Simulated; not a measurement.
SiPNH4S: nudged elastic band

System: SiPNH4S.
Method: UKS PBE0/def2-SVP.

It belongs to a series of runs on one base structure; here: band between the two ends. Figures and captions count atoms from 1; the log counts them from 0 in places.

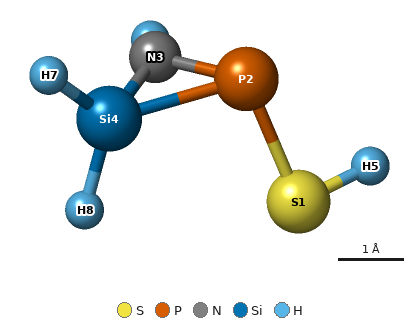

The starting structure (ball-and-stick view, seen at a tilt; atoms are numbered from 1 in the order of the input).

### Key numbers

| quantity | value |
| --- | --- |
| outcome | converged |
| highest image above the start | 2.088 eV |
| highest image above the end | 1.836 eV |
| hardware | 2 threads of Arm Neoverse V1, 24 GiB of memory available, shared host |
| wall time | 14 min (CPU time 27 min) |
| peak memory | 0.29 GiB |

### Notes

Whether the highest image is a saddle point, and of what order, was not checked.

### The input
```yaml
crystal:
  periodic: [false, false, false]
  atoms:
    - { symbol: S, position_ang: [-1.527464, 1.277061, -0.953523] }
    - { symbol: P, position_ang: [0.579792, 0.79031, -0.756301] }
    - { symbol: "N", position_ang: [0.80311, 0.141543, 0.855355] }
    - { symbol: Si, position_ang: [0.370132, -1.285771, 0.008589] }
    - { symbol: H, position_ang: [-1.324573, 2.613184, -0.96524] }
    - { symbol: H, position_ang: [0.772668, 0.598056, 1.759644] }
    - { symbol: H, position_ang: [1.411666, -2.330054, -0.174302] }
    - { symbol: H, position_ang: [-0.99303, -1.861529, 0.169978] }
magnetization:
  spin_polarized: true
basis:
  gaussian: { orbitals: def2-SVP }
hamiltonian:
  xc: pbe0
neb:
  order_check: false
  images: 5
  f_tol: 0.05
  max_iterations: 60
  final_atoms:
    - { symbol: S, position_ang: [-1.42963581, 1.3695086, -0.9820524] }
    - { symbol: P, position_ang: [0.44751032, 0.38122495, -0.90438129] }
    - { symbol: "N", position_ang: [0.3209214, -0.31060708, 0.82485542] }
    - { symbol: Si, position_ang: [-0.27151295, -1.75049512, -0.38856066] }
    - { symbol: H, position_ang: [-0.9652941, 2.62878327, -0.78931534] }
    - { symbol: H, position_ang: [-0.40387857, 0.14636366, 1.37941123] }
    - { symbol: H, position_ang: [1.19471067, -2.17301415, -0.53786934] }
    - { symbol: H, position_ang: [1.19948005, -0.34896412, 1.34211238] }
  initial_path:
    images:
      - { positions_ang: [[-1.527464, 1.277061, -0.953523], [0.579792, 0.79031, -0.756301], [0.80311, 0.141543, 0.855355], [0.370132, -1.285771, 0.008589], [-1.324573, 2.613184, -0.96524], [0.772668, 0.598056, 1.759644], [1.411666, -2.330054, -0.174302], [-0.99303, -1.861529, 0.169978]] }
      - { positions_ang: [[-1.46118788, 1.28268656, -0.78712129], [0.60651515, 0.7975963, -0.70796024], [0.75665751, 0.0533026, 0.8011006], [0.39420771, -1.40258355, 0.09138552], [-1.33299339, 2.53126424, -1.08987224], [0.5347291, 0.47379977, 1.64947887], [1.41897229, -2.29891818, -0.32211988], [-0.82459948, -1.49434775, 0.30930866]] }
      - { positions_ang: [[-1.39491176, 1.28831212, -0.62071959], [0.6332383, 0.8048826, -0.65961947], [0.71020501, -0.03493779, 0.7468462], [0.41828341, -1.51939609, 0.17418205], [-1.34141379, 2.44934448, -1.21450448], [0.2967902, 0.34954353, 1.53931373], [1.42627859, -2.26778235, -0.46993776], [-0.65616897, -1.1271665, 0.44863932]] }
      - { positions_ang: [[-1.32863564, 1.29393768, -0.45431788], [0.65996145, 0.8121689, -0.61127871], [0.66375252, -0.12317819, 0.69259179], [0.44235912, -1.63620864, 0.25697857], [-1.34983418, 2.36742472, -1.33913672], [0.0588513, 0.2252873, 1.4291486], [1.43358488, -2.23664653, -0.61775564], [-0.48773845, -0.75998525, 0.58796999]] }
      - { positions_ang: [[-1.36230237, 1.31912798, -0.63022939], [0.58914441, 0.66852092, -0.70897957], [0.54947548, -0.18565448, 0.73667967], [0.20440176, -1.67430413, 0.04179883], [-1.22165416, 2.45454423, -1.15586293], [-0.09539199, 0.19897942, 1.41256948], [1.35396014, -2.21543574, -0.59112687], [0.07466772, -0.62297821, 0.83935078]] }
      - { positions_ang: [[-1.39596909, 1.34431829, -0.8061409], [0.51832736, 0.52487294, -0.80668043], [0.43519844, -0.24813078, 0.78076755], [-0.03355559, -1.71239963, -0.17338091], [-1.09347413, 2.54166375, -0.97258914], [-0.24963528, 0.17267154, 1.39599036], [1.27433541, -2.19422494, -0.56449811], [0.63707388, -0.48597117, 1.09073158]] }
      - { positions_ang: [[-1.42963581, 1.3695086, -0.9820524], [0.44751032, 0.38122495, -0.90438129], [0.3209214, -0.31060708, 0.82485542], [-0.27151295, -1.75049512, -0.38856066], [-0.9652941, 2.62878327, -0.78931534], [-0.40387857, 0.14636366, 1.37941123], [1.19471067, -2.17301415, -0.53786934], [1.19948005, -0.34896412, 1.34211238]] }
```

Command:
```bash
dft run input.yaml --threads 2 --pin off --max-ram 3072MiB --backend cpu --events-out ev --progress --plain --runs-dir out
```

### The program's output
```
Engine: dft, aarch64-unknown-linux-gnu
Functional definition: PBE0
  parameter a = 0.25
  parameter kappa = 0.804
  parameter beta = 0.06672455060314922
  exchange = (1 - a)*pbe_x(kappa = kappa, mu = beta*pi^2/3) + a*exact_x
  correlation = pbe_c(beta = beta)
901 factors; integrals over basis functions are off by at most 3.9e-4 eV
mean field evaluation 1: about -29529.7792 eV, gradient 3.5e1 eV
mean field evaluation 2: about -29515.3621 eV, gradient 6.3e1 eV
mean field evaluation 4: about -29534.5960 eV, gradient 3.0e0 eV
mean field evaluation 8: about -29534.6637 eV, gradient 4.3e-2 eV
mean field evaluation 16: about -29534.6637 eV, gradient 2.5e-5 eV
mean field -29534.66372286 eV, -1085.3788725009 hartree, gradient 2.5e-5 eV, S^2 0.000000; 0 other end points of the search recorded, 0 dependent functions left out
the calculation of the forces begins
reference -29534.66374773 eV, -1085.3788734151 hartree; 28, 28 occupied and 60, 60 virtual orbitals, 901 factors
901 factors; integrals over basis functions are off by at most 1.4e-3 eV
mean field evaluation 32: about -29534.4114 eV, gradient 2.1e-5 eV
mean field -29534.41136746 eV, -1085.3695986111 hartree, gradient 2.1e-5 eV, S^2 0.000000; 0 other end points of the search recorded, 0 dependent functions left out
[... from here on the field's lines of each further geometry are left out, up to the last ...]
NEB iter   1: max|band force component| = 1.855e2 eV/Å  barrier→ = 38.8777 eV  barrier← = 38.6253 eV  Δτ_max = 0.1842 Å  (350 SCF iters)
NEB iter   2: max|band force component| = 4.604e1 eV/Å  barrier→ = 11.4323 eV  barrier← = 11.1799 eV  Δτ_max = 0.1988 Å  (272 SCF iters)
NEB iter   3: max|band force component| = 3.237e1 eV/Å  barrier→ = 6.7904 eV  barrier← = 6.5381 eV  Δτ_max = 0.2000 Å  (180 SCF iters)
NEB iter   4: max|band force component| = 1.465e1 eV/Å  barrier→ = 3.0256 eV  barrier← = 2.7733 eV  Δτ_max = 0.2000 Å  (167 SCF iters)
NEB iter   5: max|band force component| = 6.585e0 eV/Å  barrier→ = 2.4639 eV  barrier← = 2.2115 eV  Δτ_max = 0.2000 Å  (167 SCF iters)
NEB iter   6: max|band force component| = 2.259e0 eV/Å  barrier→ = 2.2286 eV  barrier← = 1.9762 eV  Δτ_max = 0.1972 Å  (169 SCF iters)
NEB iter   7: max|band force component| = 2.172e0 eV/Å  barrier→ = 2.1175 eV  barrier← = 1.8651 eV  Δτ_max = 0.1801 Å  (163 SCF iters)
NEB iter   8: max|band force component| = 2.096e0 eV/Å  barrier→ = 2.0605 eV  barrier← = 1.8082 eV  Δτ_max = 0.1071 Å  (161 SCF iters)
NEB iter   9: max|band force component| = 1.465e0 eV/Å  barrier→ = 1.9120 eV  barrier← = 1.6597 eV  Δτ_max = 0.2000 Å  (162 SCF iters)
NEB iter  10: max|band force component| = 1.593e0 eV/Å  barrier→ = 2.1063 eV  barrier← = 1.8540 eV  Δτ_max = 0.1963 Å  (169 SCF iters)
NEB iter  11: max|band force component| = 8.357e-1 eV/Å  barrier→ = 2.2634 eV  barrier← = 2.0110 eV  Δτ_max = 0.1918 Å  (165 SCF iters)
NEB iter  12: max|band force component| = 1.140e0 eV/Å  barrier→ = 2.4025 eV  barrier← = 2.1501 eV  Δτ_max = 0.1013 Å  (170 SCF iters)
NEB iter  13: max|band force component| = 1.608e0 eV/Å  barrier→ = 2.3324 eV  barrier← = 2.0800 eV  Δτ_max = 0.0499 Å  (165 SCF iters)
NEB iter  14: max|band force component| = 1.419e0 eV/Å  barrier→ = 2.2399 eV  barrier← = 1.9875 eV  Δτ_max = 0.0498 Å  (179 SCF iters)
NEB iter  15: max|band force component| = 1.028e0 eV/Å  barrier→ = 2.1596 eV  barrier← = 1.9072 eV  Δτ_max = 0.0986 Å  (177 SCF iters)
NEB iter  16: max|band force component| = 5.754e-1 eV/Å  barrier→ = 1.9857 eV  barrier← = 1.7334 eV  Δτ_max = 0.1010 Å  (189 SCF iters)
NEB iter  17: max|band force component| = 2.520e0 eV/Å  barrier→ = 1.8208 eV  barrier← = 1.5684 eV  Δτ_max = 0.0501 Å  (189 SCF iters)
NEB iter  18: max|band force component| = 1.430e0 eV/Å  barrier→ = 1.6356 eV  barrier← = 1.3833 eV  Δτ_max = 0.0990 Å  (183 SCF iters)
NEB iter  19: max|band force component| = 9.424e-1 eV/Å  barrier→ = 1.4165 eV  barrier← = 1.1642 eV  Δτ_max = 0.1965 Å  (187 SCF iters)
NEB iter  20: max|band force component| = 8.157e-1 eV/Å  barrier→ = 1.3856 eV  barrier← = 1.1332 eV  Δτ_max = 0.1976 Å  (175 SCF iters)
NEB iter  21: max|band force component| = 7.784e-1 eV/Å  barrier→ = 1.4042 eV  barrier← = 1.1519 eV  Δτ_max = 0.1986 Å  (194 SCF iters)
NEB iter  22: max|band force component| = 1.218e0 eV/Å  barrier→ = 1.7215 eV  barrier← = 1.4691 eV  Δτ_max = 0.0993 Å  (191 SCF iters)
NEB iter  23: max|band force component| = 8.928e-1 eV/Å  barrier→ = 1.8364 eV  barrier← = 1.5840 eV  Δτ_max = 0.1007 Å  (188 SCF iters)
NEB iter  24: max|band force component| = 5.570e-1 eV/Å  barrier→ = 1.7661 eV  barrier← = 1.5137 eV  Δτ_max = 0.1008 Å  (189 SCF iters)
NEB iter  25: max|band force component| = 1.947e0 eV/Å  barrier→ = 1.7369 eV  barrier← = 1.4846 eV  CI = image 1  Δτ_max = 0.0993 Å  (188 SCF iters)
NEB iter  26: max|band force component| = 2.079e0 eV/Å  barrier→ = 1.6458 eV  barrier← = 1.3935 eV  CI = image 1  Δτ_max = 0.2000 Å  (191 SCF iters)
NEB iter  27: max|band force component| = 1.543e0 eV/Å  barrier→ = 2.3090 eV  barrier← = 2.0567 eV  CI = image 1  Δτ_max = 0.2000 Å  (192 SCF iters)
NEB iter  28: max|band force component| = 1.590e0 eV/Å  barrier→ = 2.2235 eV  barrier← = 1.9711 eV  CI = image 1  Δτ_max = 0.1362 Å  (185 SCF iters)
NEB iter  29: max|band force component| = 4.190e-1 eV/Å  barrier→ = 2.3061 eV  barrier← = 2.0538 eV  CI = image 1  Δτ_max = 0.0304 Å  (181 SCF iters)
NEB iter  30: max|band force component| = 1.801e-1 eV/Å  barrier→ = 2.2979 eV  barrier← = 2.0455 eV  CI = image 1  Δτ_max = 0.0315 Å  (167 SCF iters)
NEB iter  31: max|band force component| = 1.094e-1 eV/Å  barrier→ = 2.2932 eV  barrier← = 2.0408 eV  CI = image 1  Δτ_max = 0.0292 Å  (179 SCF iters)
NEB iter  32: max|band force component| = 1.813e-1 eV/Å  barrier→ = 2.2899 eV  barrier← = 2.0375 eV  CI = image 1  Δτ_max = 0.0146 Å  (173 SCF iters)
NEB iter  33: max|band force component| = 1.412e-1 eV/Å  barrier→ = 2.2876 eV  barrier← = 2.0353 eV  CI = image 1  Δτ_max = 0.0293 Å  (173 SCF iters)
NEB iter  34: max|band force component| = 1.075e-1 eV/Å  barrier→ = 2.2828 eV  barrier← = 2.0304 eV  CI = image 1  Δτ_max = 0.0414 Å  (169 SCF iters)
NEB iter  35: max|band force component| = 1.470e-1 eV/Å  barrier→ = 2.2746 eV  barrier← = 2.0223 eV  CI = image 1  Δτ_max = 0.0529 Å  (170 SCF iters)
NEB iter  36: max|band force component| = 2.133e-1 eV/Å  barrier→ = 2.2618 eV  barrier← = 2.0095 eV  CI = image 1  Δτ_max = 0.0264 Å  (174 SCF iters)
NEB iter  37: max|band force component| = 2.391e-1 eV/Å  barrier→ = 2.2539 eV  barrier← = 2.0016 eV  CI = image 1  Δτ_max = 0.0528 Å  (171 SCF iters)
NEB iter  38: max|band force component| = 2.826e-1 eV/Å  barrier→ = 2.2360 eV  barrier← = 1.9836 eV  CI = image 1  Δτ_max = 0.1057 Å  (178 SCF iters)
NEB iter  39: max|band force component| = 3.346e-1 eV/Å  barrier→ = 2.1943 eV  barrier← = 1.9420 eV  CI = image 1  Δτ_max = 0.1933 Å  (181 SCF iters)
NEB iter  40: max|band force component| = 3.842e-1 eV/Å  barrier→ = 2.1292 eV  barrier← = 1.8768 eV  CI = image 1  Δτ_max = 0.0998 Å  (202 SCF iters)
NEB iter  41: max|band force component| = 2.018e-1 eV/Å  barrier→ = 2.1022 eV  barrier← = 1.8499 eV  CI = image 1  Δτ_max = 0.1000 Å  (191 SCF iters)
NEB iter  42: max|band force component| = 1.955e-1 eV/Å  barrier→ = 2.0926 eV  barrier← = 1.8402 eV  CI = image 1  Δτ_max = 0.0616 Å  (180 SCF iters)
NEB iter  43: max|band force component| = 1.362e-1 eV/Å  barrier→ = 2.0895 eV  barrier← = 1.8371 eV  CI = image 1  Δτ_max = 0.0160 Å  (180 SCF iters)
NEB iter  44: max|band force component| = 8.591e-2 eV/Å  barrier→ = 2.0884 eV  barrier← = 1.8361 eV  CI = image 1  Δτ_max = 0.0088 Å  (176 SCF iters)
the calculation of the forces begins
reference -29533.20889698 eV, -1085.3254086361 hartree; 28, 28 occupied and 60, 60 virtual orbitals, 902 factors
901 factors; integrals over basis functions are off by at most 1.0e-3 eV
mean field -29532.57573200 eV, -1085.3021402520 hartree, gradient 2.5e-5 eV, S^2 0.000000; 2 other end points of the search recorded, 0 dependent functions left out
the calculation of the forces begins
reference -29532.57575556 eV, -1085.3021411180 hartree; 28, 28 occupied and 60, 60 virtual orbitals, 901 factors
NEB iter  45: max|band force component| = 4.789e-2 eV/Å  barrier→ = 2.0880 eV  barrier← = 1.8356 eV  CI = image 1  Δτ_max = 0.0000 Å  (393 SCF iters)
```

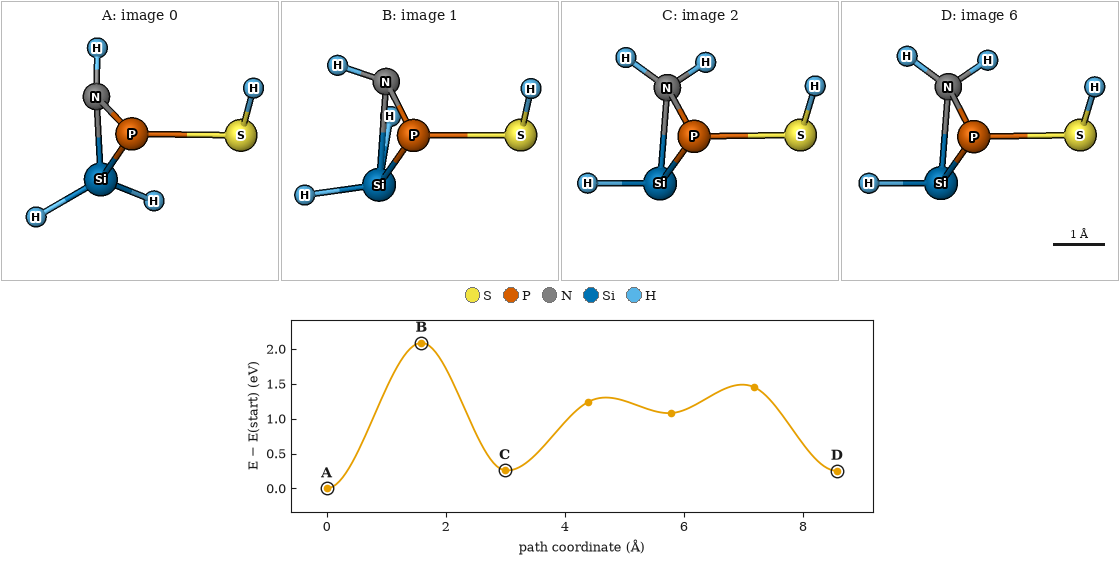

Images of the last band (counted from 0; ball-and-stick, seen at a tilt) above the energy along the path; the line is a cubic interpolation that uses the forces. The highest image is number 1, 2.088 eV above the start and 1.836 eV above the end (the climbing image); the end lies 0.252 eV above the start. The path is 8.57 Å long. The band converged in 45 iterations.

```
Total energy: -29532.57575556 eV, -1085.3021411180 hartree
Atom 0 at    -1.421968     1.344941    -1.310082 Å, force    -0.001916     0.007206    -0.002484 eV/Å
Atom 1 at     0.471042     0.701680    -0.576104 Å, force    -0.012580     0.017270     0.028329 eV/Å
Atom 2 at     0.103898     0.074747     0.977920 Å, force     0.041237     0.028188    -0.047544 eV/Å
Atom 3 at     0.202235    -1.522039    -0.454773 Å, force    -0.027902    -0.041169     0.001334 eV/Å
Atom 4 at    -1.231726     2.638392    -0.959130 Å, force    -0.004530     0.001142     0.003041 eV/Å
Atom 5 at     0.947138     0.003651     1.559046 Å, force    -0.017171    -0.006206     0.017442 eV/Å
Atom 6 at     1.620146    -1.958321    -0.165780 Å, force     0.016004    -0.003361     0.008397 eV/Å
Atom 7 at    -0.598463    -1.340250     0.873103 Å, force     0.006858    -0.003068    -0.008515 eV/Å
Dipole moment:     0.315573     0.052522     0.170821 e Å
this run last wrote the band of iteration 45 to [file]
```

### The last band as extended XYZ (Å, eV, eV/Å)
```
8
Properties=species:S:1:pos:R:3:forces:R:3 image=0 energy=-29534.66372
S    -1.5275    1.2771   -0.9535   -0.0110  -0.0135  -0.0116
P     0.5798    0.7903   -0.7563    0.0081  -0.0143   0.0159
N     0.8031    0.1415    0.8554    0.0038   0.0079   0.0045
Si    0.3701   -1.2858    0.0086   -0.0141   0.0187  -0.0016
H    -1.3246    2.6132   -0.9652   -0.0006   0.0160   0.0022
H     0.7727    0.5981    1.7596    0.0027  -0.0055  -0.0076
H     1.4117   -2.3301   -0.1743    0.0076  -0.0094  -0.0046
H    -0.9930   -1.8615    0.1700    0.0036   0.0002   0.0028
8
Properties=species:S:1:pos:R:3:forces:R:3 image=1 energy=-29532.57573
S    -1.4220    1.3449   -1.3101   -0.0019   0.0072  -0.0025
P     0.4710    0.7017   -0.5761   -0.0126   0.0173   0.0283
N     0.1039    0.0747    0.9779    0.0412   0.0282  -0.0475
Si    0.2022   -1.5220   -0.4548   -0.0279  -0.0412   0.0013
H    -1.2317    2.6384   -0.9591   -0.0045   0.0011   0.0030
H     0.9471    0.0037    1.5590   -0.0172  -0.0062   0.0174
H     1.6201   -1.9583   -0.1658    0.0160  -0.0034   0.0084
H    -0.5985   -1.3402    0.8731    0.0069  -0.0031  -0.0085
8
Properties=species:S:1:pos:R:3:forces:R:3 image=2 energy=-29534.40347
S    -1.3820    1.1874   -1.2819    0.0050  -0.0222   0.0156
P     0.5714    0.5774   -0.7197   -0.0013  -0.0339   0.0136
N     0.1510   -0.3361    0.8525    0.0075  -0.0660   0.0049
Si    0.2325   -1.7055   -0.5498    0.0242  -0.0485  -0.0809
H    -1.2804    2.4783   -0.8773    0.0120  -0.0253  -0.0051
H     0.8536   -0.2646    1.5885   -0.0683   0.0105   0.0469
H     1.7331   -1.8385   -0.2753    0.0381   0.0223  -0.0688
H    -0.7870   -0.1556    1.2073   -0.0172   0.1631   0.0738
8
Properties=species:S:1:pos:R:3:forces:R:3 image=3 energy=-29533.42835
S    -1.5220    1.1513   -1.1622    0.0166  -0.0336  -0.0073
P     0.3700    0.3941   -0.5058    0.1603   0.1577  -0.0602
N     0.2237   -0.0911    1.1428    0.1133  -0.0787  -0.0648
Si    0.2341   -1.8420   -0.9311   -0.1528  -0.0683   0.2988
H    -1.0593    2.4147   -1.2957   -0.1054   0.0233   0.0139
H     0.6468    0.5284    1.8284    0.0712  -0.1580   0.0237
H     1.7287   -1.9737   -0.6768    0.1514   0.0598  -0.0933
H    -0.5298   -0.6389    1.5446   -0.2547   0.0978  -0.1107
8
Properties=species:S:1:pos:R:3:forces:R:3 image=4 energy=-29533.58364
S    -1.6571    1.2453   -0.9780   -0.0104   0.0005   0.0041
P    -0.0626    0.0092   -0.4011   -0.0162  -0.0114   0.0001
N     0.1021    0.0985    1.2846    0.0008   0.0142   0.0131
Si    0.3786   -1.6642   -1.6550    0.0157  -0.0056  -0.0119
H    -0.9267    2.3638   -1.1981    0.0014  -0.0056  -0.0020
H     0.7253    0.8190    1.6378    0.0438   0.0032  -0.0015
H     1.2677   -2.1369   -0.4905    0.0105   0.0054  -0.0132
H     0.2651   -0.7920    1.7445   -0.0456  -0.0006   0.0113
8
Properties=species:S:1:pos:R:3:forces:R:3 image=5 energy=-29533.20887
S    -1.5472    1.2227   -0.9524    0.0427   0.0082  -0.0272
P     0.4032    0.4092   -0.5863    0.1192   0.0970  -0.0770
N     0.1788   -0.1391    1.0921    0.0213  -0.0698  -0.0623
Si   -0.1254   -1.7558   -1.1473   -0.0947  -0.0182   0.1873
H    -1.1044    2.4892   -1.1066   -0.0196   0.0432   0.0345
H     0.1664    0.6610    1.7264   -0.2085  -0.0846   0.0129
H     1.1899   -2.1879   -0.4774   -0.0010  -0.0137   0.0107
H     0.9309   -0.7564    1.3957    0.1406   0.0380  -0.0790
8
Properties=species:S:1:pos:R:3:forces:R:3 image=6 energy=-29534.41137
S    -1.4296    1.3695   -0.9821    0.0046   0.0019   0.0028
P     0.4475    0.3812   -0.9044   -0.0040   0.0004   0.0017
N     0.3209   -0.3106    0.8249    0.0150  -0.0054  -0.0026
Si   -0.2715   -1.7505   -0.3886   -0.0050  -0.0019  -0.0064
H    -0.9653    2.6288   -0.7893   -0.0021  -0.0037  -0.0020
H    -0.4039    0.1464    1.3794   -0.0072   0.0049   0.0028
H     1.1947   -2.1730   -0.5379    0.0002   0.0022   0.0029
H     1.1995   -0.3490    1.3421   -0.0016   0.0017   0.0007
```
